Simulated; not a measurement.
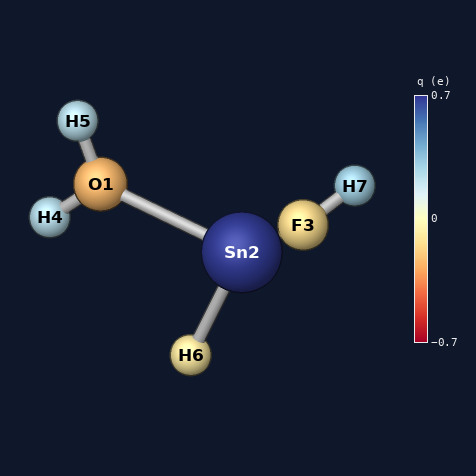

Atoms are coloured by their Mulliken charges. The species has charge +1 and is a spin singlet. The geometry was computed by an optimisation with PBE-D4/def2-SVP. No frequency run is at hand to confirm it as a minimum. Level of theory: RKS PBE-D4/def2-SVP, core potentials on Sn.

**Which atom carries the highest charge (most positive or least negative)?**

Sn2 (0.68 e).

**And the lowest?**

O1 (−0.24 e).

Give the Mulliken charges atom by atom.

| atom | value (e) |
| --- | --- |
| O1 | −0.24 |
| Sn2 | 0.68 |
| F3 | −0.14 |
| H4 | 0.24 |
| H5 | 0.24 |
| H6 | −0.08 |
| H7 | 0.30 |

Mulliken values depend strongly on the basis set and can even reverse the polarity of a bond.

Run time: the run behind this (7 atoms in its input) took 12 s of wall time on 2 threads of Arm Neoverse V1. The host was shared, so the time is rough. The program was a development build.
